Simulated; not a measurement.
# Molecular dynamics, with input and output: BH₂Cl (part 1 of 5)

The run: molecular dynamics of BH₂Cl. Method and program: RKS PBE/def2-SVP.

It belongs to a series of runs on one base structure; here: dynamics from the start. Figures and captions count atoms from 1; the log counts them from 0 in places.

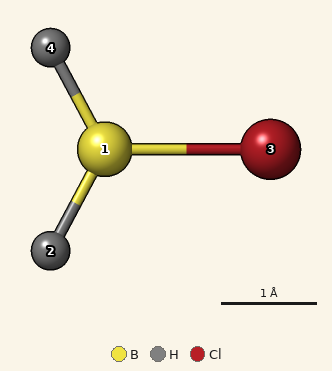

Fig. 1: The starting structure (ball-and-stick view, seen on its broad side; atoms are numbered from 1 in the order of the input).

Input file:
```yaml
crystal:
  periodic: [false, false, false]
  atoms:
    - { symbol: B, position_ang: [0.014088, 0.0, -0.008125] }
    - { symbol: H, position_ang: [0.05505, 0.0, 1.203441] }
    - { symbol: Cl, position_ang: [1.525829, 0.0, -0.88092] }
    - { symbol: H, position_ang: [-1.014667, 0.0, -0.649396] }
basis:
  gaussian: { orbitals: def2-SVP }
hamiltonian:
  xc: pbe
md:
  timestep: 0.5
  n_steps: 166
  ensemble: nvt_langevin
  temperature: 1000.0
  initial_velocities: maxwell_boltzmann
  seed: 803676
  friction: 0.001
```

Run on 1 thread of Intel Xeon @ 2.50GHz (Skylake/Cascade Lake), 32 GiB of memory available, shared host.

Run as:
```bash
dft run input.yaml --threads 1 --pin off --max-ram 2048MiB --backend cpu --events-out ev --progress --plain --runs-dir out
```

Log:
```
Engine: dft, x86_64-unknown-linux-gnu
Functional definition: PBE
  parameter kappa = 0.804
  parameter beta = 0.06672455060314922
  exchange = pbe_x(kappa = kappa, mu = beta*pi^2/3)
  correlation = pbe_c(beta = beta)
465 factors; their error is unknown
mean field evaluation 1: about -13219.3317 eV, gradient 2.1e1 eV
mean field evaluation 2: about -13218.1469 eV, gradient 2.9e1 eV
mean field evaluation 4: about -13220.9221 eV, gradient 6.2e-1 eV
mean field evaluation 8: about -13220.9042 eV, gradient 8.4e-3 eV
mean field -13220.90423571 eV, -485.8592692115 hartree, gradient 2.3e-5 eV, S^2 0.000000; 0 other end points of the search recorded, 0 dependent functions left out
the calculation of the forces begins
reference -13220.90425969 eV, -485.8592700927 hartree; 12, 12 occupied and 30, 30 virtual orbitals, 465 factors
md step     0: t =     0.00 fs  T =   750.0 K  F+E_penalty+E_count = -13220.90423571 eV  E_kin = 0.387780 eV  (24 SCF iters)
these checks for a lower state are left out or cut short: starts, cluster_reference, orbital_swaps, neighbouring_geometries, increment
465 factors; their error is unknown
mean field evaluation 16: about -13220.9154 eV, gradient 1.6e-3 eV
mean field -13220.89644926 eV, -485.8589830649 hartree, gradient 4.9e-5 eV, S^2 0.000000; 0 other end points of the search recorded, 0 dependent functions left out
the calculation of the forces begins
reference -13220.89647326 eV, -485.8589839470 hartree; 12, 12 occupied and 30, 30 virtual orbitals, 465 factors
md step     1: t =     0.50 fs  T =   717.6 K  F+E_penalty+E_count = -13220.89644926 eV  E_kin = 0.371045 eV  (22 SCF iters)
[... from here on the SCF iterations and repeated set-up lines of each step are left out, up to the last step ...]
md step     2: t =     1.00 fs  T =   674.2 K  F+E_penalty+E_count = -13220.87444682 eV  E_kin = 0.348568 eV  (23 SCF iters)
md step     3: t =     1.50 fs  T =   608.0 K  F+E_penalty+E_count = -13220.84262956 eV  E_kin = 0.314351 eV  (22 SCF iters)
md step     4: t =     2.00 fs  T =   537.6 K  F+E_penalty+E_count = -13220.80858006 eV  E_kin = 0.277960 eV  (22 SCF iters)
md step     5: t =     2.50 fs  T =   500.2 K  F+E_penalty+E_count = -13220.78092929 eV  E_kin = 0.258599 eV  (22 SCF iters)
md step     6: t =     3.00 fs  T =   442.2 K  F+E_penalty+E_count = -13220.76449147 eV  E_kin = 0.228654 eV  (22 SCF iters)
md step     7: t =     3.50 fs  T =   427.7 K  F+E_penalty+E_count = -13220.75963295 eV  E_kin = 0.221117 eV  (23 SCF iters)
md step     8: t =     4.00 fs  T =   408.8 K  F+E_penalty+E_count = -13220.76405198 eV  E_kin = 0.211354 eV  (22 SCF iters)
md step     9: t =     4.50 fs  T =   440.6 K  F+E_penalty+E_count = -13220.77536407 eV  E_kin = 0.227819 eV  (25 SCF iters)
md step    10: t =     5.00 fs  T =   455.8 K  F+E_penalty+E_count = -13220.78904960 eV  E_kin = 0.235691 eV  (25 SCF iters)
md step    11: t =     5.50 fs  T =   474.7 K  F+E_penalty+E_count = -13220.79972352 eV  E_kin = 0.245431 eV  (25 SCF iters)
md step    12: t =     6.00 fs  T =   475.8 K  F+E_penalty+E_count = -13220.80412850 eV  E_kin = 0.246014 eV  (24 SCF iters)
md step    13: t =     6.50 fs  T =   470.5 K  F+E_penalty+E_count = -13220.80073905 eV  E_kin = 0.243289 eV  (24 SCF iters)
md step    14: t =     7.00 fs  T =   425.0 K  F+E_penalty+E_count = -13220.78937993 eV  E_kin = 0.219740 eV  (25 SCF iters)
md step    15: t =     7.50 fs  T =   401.6 K  F+E_penalty+E_count = -13220.77210333 eV  E_kin = 0.207647 eV  (25 SCF iters)
md step    16: t =     8.00 fs  T =   366.2 K  F+E_penalty+E_count = -13220.75190913 eV  E_kin = 0.189347 eV  (25 SCF iters)
md step    17: t =     8.50 fs  T =   304.2 K  F+E_penalty+E_count = -13220.73321172 eV  E_kin = 0.157291 eV  (25 SCF iters)
md step    18: t =     9.00 fs  T =   278.2 K  F+E_penalty+E_count = -13220.72209349 eV  E_kin = 0.143835 eV  (26 SCF iters)
md step    19: t =     9.50 fs  T =   283.6 K  F+E_penalty+E_count = -13220.72318109 eV  E_kin = 0.146644 eV  (26 SCF iters)
md step    20: t =    10.00 fs  T =   318.1 K  F+E_penalty+E_count = -13220.73691822 eV  E_kin = 0.164450 eV  (23 SCF iters)
md step    21: t =    10.50 fs  T =   344.4 K  F+E_penalty+E_count = -13220.76066369 eV  E_kin = 0.178054 eV  (25 SCF iters)
md step    22: t =    11.00 fs  T =   398.4 K  F+E_penalty+E_count = -13220.79049457 eV  E_kin = 0.205990 eV  (22 SCF iters)
md step    23: t =    11.50 fs  T =   449.3 K  F+E_penalty+E_count = -13220.82145257 eV  E_kin = 0.232294 eV  (22 SCF iters)
md step    24: t =    12.00 fs  T =   499.3 K  F+E_penalty+E_count = -13220.84798473 eV  E_kin = 0.258136 eV  (22 SCF iters)
md step    25: t =    12.50 fs  T =   533.0 K  F+E_penalty+E_count = -13220.86561308 eV  E_kin = 0.275575 eV  (23 SCF iters)
md step    26: t =    13.00 fs  T =   518.6 K  F+E_penalty+E_count = -13220.87191368 eV  E_kin = 0.268114 eV  (23 SCF iters)
md step    27: t =    13.50 fs  T =   514.1 K  F+E_penalty+E_count = -13220.86704114 eV  E_kin = 0.265822 eV  (22 SCF iters)
md step    28: t =    14.00 fs  T =   495.4 K  F+E_penalty+E_count = -13220.85388178 eV  E_kin = 0.256142 eV  (23 SCF iters)
md step    29: t =    14.50 fs  T =   469.3 K  F+E_penalty+E_count = -13220.83686272 eV  E_kin = 0.242644 eV  (23 SCF iters)
md step    30: t =    15.00 fs  T =   419.0 K  F+E_penalty+E_count = -13220.82124103 eV  E_kin = 0.216633 eV  (23 SCF iters)
md step    31: t =    15.50 fs  T =   413.9 K  F+E_penalty+E_count = -13220.81169428 eV  E_kin = 0.213998 eV  (24 SCF iters)
md step    32: t =    16.00 fs  T =   409.2 K  F+E_penalty+E_count = -13220.80999890 eV  E_kin = 0.211593 eV  (24 SCF iters)
md step    33: t =    16.50 fs  T =   417.3 K  F+E_penalty+E_count = -13220.81558010 eV  E_kin = 0.215773 eV  (24 SCF iters)
md step    34: t =    17.00 fs  T =   441.1 K  F+E_penalty+E_count = -13220.82633817 eV  E_kin = 0.228050 eV  (25 SCF iters)
md step    35: t =    17.50 fs  T =   475.0 K  F+E_penalty+E_count = -13220.83837908 eV  E_kin = 0.245573 eV  (25 SCF iters)
md step    36: t =    18.00 fs  T =   501.8 K  F+E_penalty+E_count = -13220.84695585 eV  E_kin = 0.259458 eV  (25 SCF iters)
md step    37: t =    18.50 fs  T =   515.2 K  F+E_penalty+E_count = -13220.84966435 eV  E_kin = 0.266355 eV  (26 SCF iters)
md step    38: t =    19.00 fs  T =   520.7 K  F+E_penalty+E_count = -13220.84481191 eV  E_kin = 0.269208 eV  (25 SCF iters)
md step    39: t =    19.50 fs  T =   513.5 K  F+E_penalty+E_count = -13220.83166132 eV  E_kin = 0.265525 eV  (25 SCF iters)
md step    40: t =    20.00 fs  T =   485.2 K  F+E_penalty+E_count = -13220.81056434 eV  E_kin = 0.250885 eV  (23 SCF iters)
md step    41: t =    20.50 fs  T =   444.0 K  F+E_penalty+E_count = -13220.78379704 eV  E_kin = 0.229544 eV  (25 SCF iters)
md step    42: t =    21.00 fs  T =   380.7 K  F+E_penalty+E_count = -13220.75603474 eV  E_kin = 0.196842 eV  (25 SCF iters)
md step    43: t =    21.50 fs  T =   327.6 K  F+E_penalty+E_count = -13220.73291895 eV  E_kin = 0.169397 eV  (25 SCF iters)
md step    44: t =    22.00 fs  T =   306.2 K  F+E_penalty+E_count = -13220.71935037 eV  E_kin = 0.158292 eV  (26 SCF iters)
md step    45: t =    22.50 fs  T =   298.2 K  F+E_penalty+E_count = -13220.71932725 eV  E_kin = 0.154159 eV  (25 SCF iters)
md step    46: t =    23.00 fs  T =   320.5 K  F+E_penalty+E_count = -13220.73376031 eV  E_kin = 0.165731 eV  (25 SCF iters)
md step    47: t =    23.50 fs  T =   356.1 K  F+E_penalty+E_count = -13220.75919791 eV  E_kin = 0.184101 eV  (25 SCF iters)
md step    48: t =    24.00 fs  T =   421.8 K  F+E_penalty+E_count = -13220.78968228 eV  E_kin = 0.218073 eV  (25 SCF iters)
md step    49: t =    24.50 fs  T =   462.4 K  F+E_penalty+E_count = -13220.81812244 eV  E_kin = 0.239065 eV  (25 SCF iters)
md step    50: t =    25.00 fs  T =   480.2 K  F+E_penalty+E_count = -13220.83895811 eV  E_kin = 0.248275 eV  (25 SCF iters)
md step    51: t =    25.50 fs  T =   493.7 K  F+E_penalty+E_count = -13220.84871582 eV  E_kin = 0.255283 eV  (25 SCF iters)
md step    52: t =    26.00 fs  T =   483.5 K  F+E_penalty+E_count = -13220.84610116 eV  E_kin = 0.249965 eV  (25 SCF iters)
md step    53: t =    26.50 fs  T =   475.4 K  F+E_penalty+E_count = -13220.83170824 eV  E_kin = 0.245780 eV  (24 SCF iters)
md step    54: t =    27.00 fs  T =   419.4 K  F+E_penalty+E_count = -13220.80838413 eV  E_kin = 0.216821 eV  (25 SCF iters)
md step    55: t =    27.50 fs  T =   363.8 K  F+E_penalty+E_count = -13220.78287592 eV  E_kin = 0.188083 eV  (24 SCF iters)
md step    56: t =    28.00 fs  T =   336.3 K  F+E_penalty+E_count = -13220.76228638 eV  E_kin = 0.173885 eV  (22 SCF iters)
md step    57: t =    28.50 fs  T =   318.8 K  F+E_penalty+E_count = -13220.75246562 eV  E_kin = 0.164828 eV  (22 SCF iters)
md step    58: t =    29.00 fs  T =   340.9 K  F+E_penalty+E_count = -13220.75657342 eV  E_kin = 0.176249 eV  (23 SCF iters)
md step    59: t =    29.50 fs  T =   359.4 K  F+E_penalty+E_count = -13220.77305716 eV  E_kin = 0.185806 eV  (24 SCF iters)
md step    60: t =    30.00 fs  T =   403.2 K  F+E_penalty+E_count = -13220.79823119 eV  E_kin = 0.208453 eV  (23 SCF iters)
md step    61: t =    30.50 fs  T =   479.3 K  F+E_penalty+E_count = -13220.82552035 eV  E_kin = 0.247836 eV  (23 SCF iters)
md step    62: t =    31.00 fs  T =   531.9 K  F+E_penalty+E_count = -13220.84773522 eV  E_kin = 0.275027 eV  (23 SCF iters)
md step    63: t =    31.50 fs  T =   549.8 K  F+E_penalty+E_count = -13220.85993106 eV  E_kin = 0.284280 eV  (23 SCF iters)
md step    64: t =    32.00 fs  T =   545.1 K  F+E_penalty+E_count = -13220.86076349 eV  E_kin = 0.281827 eV  (23 SCF iters)
md step    65: t =    32.50 fs  T =   519.6 K  F+E_penalty+E_count = -13220.85133029 eV  E_kin = 0.268668 eV  (22 SCF iters)
md step    66: t =    33.00 fs  T =   488.4 K  F+E_penalty+E_count = -13220.83378442 eV  E_kin = 0.252532 eV  (22 SCF iters)
md step    67: t =    33.50 fs  T =   412.7 K  F+E_penalty+E_count = -13220.81171988 eV  E_kin = 0.213393 eV  (23 SCF iters)
md step    68: t =    34.00 fs  T =   383.8 K  F+E_penalty+E_count = -13220.79074879 eV  E_kin = 0.198447 eV  (23 SCF iters)
md step    69: t =    34.50 fs  T =   342.6 K  F+E_penalty+E_count = -13220.77692439 eV  E_kin = 0.177154 eV  (22 SCF iters)
md step    70: t =    35.00 fs  T =   334.7 K  F+E_penalty+E_count = -13220.77419274 eV  E_kin = 0.173054 eV  (23 SCF iters)
md step    71: t =    35.50 fs  T =   345.5 K  F+E_penalty+E_count = -13220.78251257 eV  E_kin = 0.178629 eV  (23 SCF iters)
md step    72: t =    36.00 fs  T =   400.1 K  F+E_penalty+E_count = -13220.79965302 eV  E_kin = 0.206848 eV  (23 SCF iters)
md step    73: t =    36.50 fs  T =   460.1 K  F+E_penalty+E_count = -13220.82165562 eV  E_kin = 0.237915 eV  (23 SCF iters)
md step    74: t =    37.00 fs  T =   493.5 K  F+E_penalty+E_count = -13220.84290939 eV  E_kin = 0.255180 eV  (22 SCF iters)
md step    75: t =    37.50 fs  T =   514.9 K  F+E_penalty+E_count = -13220.85814170 eV  E_kin = 0.266242 eV  (23 SCF iters)
md step    76: t =    38.00 fs  T =   523.7 K  F+E_penalty+E_count = -13220.86360637 eV  E_kin = 0.270768 eV  (23 SCF iters)
md step    77: t =    38.50 fs  T =   518.6 K  F+E_penalty+E_count = -13220.85765976 eV  E_kin = 0.268136 eV  (23 SCF iters)
md step    78: t =    39.00 fs  T =   493.1 K  F+E_penalty+E_count = -13220.84178514 eV  E_kin = 0.254964 eV  (22 SCF iters)
md step    79: t =    39.50 fs  T =   466.6 K  F+E_penalty+E_count = -13220.82044054 eV  E_kin = 0.241238 eV  (22 SCF iters)
md step    80: t =    40.00 fs  T =   416.9 K  F+E_penalty+E_count = -13220.79957620 eV  E_kin = 0.215540 eV  (23 SCF iters)
md step    81: t =    40.50 fs  T =   393.8 K  F+E_penalty+E_count = -13220.78676165 eV  E_kin = 0.203596 eV  (23 SCF iters)
md step    82: t =    41.00 fs  T =   375.7 K  F+E_penalty+E_count = -13220.78684436 eV  E_kin = 0.194268 eV  (23 SCF iters)
md step    83: t =    41.50 fs  T =   398.8 K  F+E_penalty+E_count = -13220.79972917 eV  E_kin = 0.206179 eV  (23 SCF iters)
md step    84: t =    42.00 fs  T =   452.1 K  F+E_penalty+E_count = -13220.82111942 eV  E_kin = 0.233762 eV  (23 SCF iters)
md step    85: t =    42.50 fs  T =   524.6 K  F+E_penalty+E_count = -13220.84450465 eV  E_kin = 0.271221 eV  (22 SCF iters)
md step    86: t =    43.00 fs  T =   556.8 K  F+E_penalty+E_count = -13220.86311013 eV  E_kin = 0.287863 eV  (23 SCF iters)
md step    87: t =    43.50 fs  T =   553.9 K  F+E_penalty+E_count = -13220.87202481 eV  E_kin = 0.286405 eV  (23 SCF iters)
md step    88: t =    44.00 fs  T =   565.5 K  F+E_penalty+E_count = -13220.86949246 eV  E_kin = 0.292407 eV  (22 SCF iters)
md step    89: t =    44.50 fs  T =   547.5 K  F+E_penalty+E_count = -13220.85663545 eV  E_kin = 0.283054 eV  (23 SCF iters)
md step    90: t =    45.00 fs  T =   515.7 K  F+E_penalty+E_count = -13220.83694182 eV  E_kin = 0.266656 eV  (25 SCF iters)
md step    91: t =    45.50 fs  T =   479.6 K  F+E_penalty+E_count = -13220.81375330 eV  E_kin = 0.247983 eV  (25 SCF iters)
md step    92: t =    46.00 fs  T =   430.8 K  F+E_penalty+E_count = -13220.79119868 eV  E_kin = 0.222734 eV  (25 SCF iters)
md step    93: t =    46.50 fs  T =   411.0 K  F+E_penalty+E_count = -13220.77416931 eV  E_kin = 0.212493 eV  (25 SCF iters)
md step    94: t =    47.00 fs  T =   398.0 K  F+E_penalty+E_count = -13220.76536720 eV  E_kin = 0.205757 eV  (25 SCF iters)
md step    95: t =    47.50 fs  T =   417.4 K  F+E_penalty+E_count = -13220.76554153 eV  E_kin = 0.215814 eV  (20 SCF iters)
md step    96: t =    48.00 fs  T =   455.0 K  F+E_penalty+E_count = -13220.77464060 eV  E_kin = 0.235266 eV  (25 SCF iters)
md step    97: t =    48.50 fs  T =   502.7 K  F+E_penalty+E_count = -13220.79002218 eV  E_kin = 0.259902 eV  (25 SCF iters)
md step    98: t =    49.00 fs  T =   538.1 K  F+E_penalty+E_count = -13220.80878858 eV  E_kin = 0.278224 eV  (25 SCF iters)
md step    99: t =    49.50 fs  T =   576.2 K  F+E_penalty+E_count = -13220.82687749 eV  E_kin = 0.297925 eV  (24 SCF iters)
md step   100: t =    50.00 fs  T =   605.5 K  F+E_penalty+E_count = -13220.83888374 eV  E_kin = 0.313086 eV  (25 SCF iters)
md step   101: t =    50.50 fs  T =   610.6 K  F+E_penalty+E_count = -13220.84244154 eV  E_kin = 0.315686 eV  (22 SCF iters)
md step   102: t =    51.00 fs  T =   605.2 K  F+E_penalty+E_count = -13220.83646137 eV  E_kin = 0.312902 eV  (25 SCF iters)
md step   103: t =    51.50 fs  T =   584.4 K  F+E_penalty+E_count = -13220.82191285 eV  E_kin = 0.302182 eV  (25 SCF iters)
md step   104: t =    52.00 fs  T =   526.5 K  F+E_penalty+E_count = -13220.80408846 eV  E_kin = 0.272232 eV  (25 SCF iters)
md step   105: t =    52.50 fs  T =   487.6 K  F+E_penalty+E_count = -13220.78874384 eV  E_kin = 0.252117 eV  (25 SCF iters)
md step   106: t =    53.00 fs  T =   475.3 K  F+E_penalty+E_count = -13220.78080861 eV  E_kin = 0.245768 eV  (25 SCF iters)
md step   107: t =    53.50 fs  T =   473.2 K  F+E_penalty+E_count = -13220.78334413 eV  E_kin = 0.244663 eV  (25 SCF iters)
md step   108: t =    54.00 fs  T =   501.0 K  F+E_penalty+E_count = -13220.79530125 eV  E_kin = 0.259060 eV  (25 SCF iters)
md step   109: t =    54.50 fs  T =   543.2 K  F+E_penalty+E_count = -13220.81510308 eV  E_kin = 0.280878 eV  (25 SCF iters)
md step   110: t =    55.00 fs  T =   578.6 K  F+E_penalty+E_count = -13220.83866450 eV  E_kin = 0.299170 eV  (25 SCF iters)
md step   111: t =    55.50 fs  T =   619.6 K  F+E_penalty+E_count = -13220.86018987 eV  E_kin = 0.320369 eV  (25 SCF iters)
md step   112: t =    56.00 fs  T =   661.2 K  F+E_penalty+E_count = -13220.87504544 eV  E_kin = 0.341874 eV  (25 SCF iters)
md step   113: t =    56.50 fs  T =   640.8 K  F+E_penalty+E_count = -13220.88006216 eV  E_kin = 0.331301 eV  (25 SCF iters)
md step   114: t =    57.00 fs  T =   631.6 K  F+E_penalty+E_count = -13220.87571154 eV  E_kin = 0.326551 eV  (25 SCF iters)
md step   115: t =    57.50 fs  T =   607.9 K  F+E_penalty+E_count = -13220.86436490 eV  E_kin = 0.314284 eV  (22 SCF iters)
md step   116: t =    58.00 fs  T =   589.3 K  F+E_penalty+E_count = -13220.84924906 eV  E_kin = 0.304688 eV  (22 SCF iters)
md step   117: t =    58.50 fs  T =   581.0 K  F+E_penalty+E_count = -13220.83317400 eV  E_kin = 0.300419 eV  (23 SCF iters)
md step   118: t =    59.00 fs  T =   557.3 K  F+E_penalty+E_count = -13220.81925462 eV  E_kin = 0.288127 eV  (23 SCF iters)
md step   119: t =    59.50 fs  T =   535.9 K  F+E_penalty+E_count = -13220.81115374 eV  E_kin = 0.277069 eV  (22 SCF iters)
md step   120: t =    60.00 fs  T =   533.0 K  F+E_penalty+E_count = -13220.81043511 eV  E_kin = 0.275593 eV  (22 SCF iters)
md step   121: t =    60.50 fs  T =   547.0 K  F+E_penalty+E_count = -13220.81714565 eV  E_kin = 0.282828 eV  (23 SCF iters)
md step   122: t =    61.00 fs  T =   566.4 K  F+E_penalty+E_count = -13220.82929549 eV  E_kin = 0.292863 eV  (23 SCF iters)
md step   123: t =    61.50 fs  T =   613.9 K  F+E_penalty+E_count = -13220.84365156 eV  E_kin = 0.317420 eV  (22 SCF iters)
md step   124: t =    62.00 fs  T =   624.6 K  F+E_penalty+E_count = -13220.85637830 eV  E_kin = 0.322928 eV  (23 SCF iters)
md step   125: t =    62.50 fs  T =   658.1 K  F+E_penalty+E_count = -13220.86345898 eV  E_kin = 0.340256 eV  (23 SCF iters)
md step   126: t =    63.00 fs  T =   661.1 K  F+E_penalty+E_count = -13220.86268507 eV  E_kin = 0.341816 eV  (23 SCF iters)
md step   127: t =    63.50 fs  T =   645.8 K  F+E_penalty+E_count = -13220.85336136 eV  E_kin = 0.333885 eV  (23 SCF iters)
md step   128: t =    64.00 fs  T =   586.8 K  F+E_penalty+E_count = -13220.83661568 eV  E_kin = 0.303391 eV  (23 SCF iters)
md step   129: t =    64.50 fs  T =   544.0 K  F+E_penalty+E_count = -13220.81551258 eV  E_kin = 0.281282 eV  (23 SCF iters)
md step   130: t =    65.00 fs  T =   512.1 K  F+E_penalty+E_count = -13220.79388239 eV  E_kin = 0.264793 eV  (22 SCF iters)
md step   131: t =    65.50 fs  T =   463.9 K  F+E_penalty+E_count = -13220.77825354 eV  E_kin = 0.239880 eV  (22 SCF iters)
```

Time and hardware: the PBE/def2-SVP dynamics run behind this (4 atoms in its input) took 1.7 min on one thread of Intel Xeon Platinum 8259CL (Skylake/Cascade Lake). The machine was shared, so the time is rough. The program was a development build.
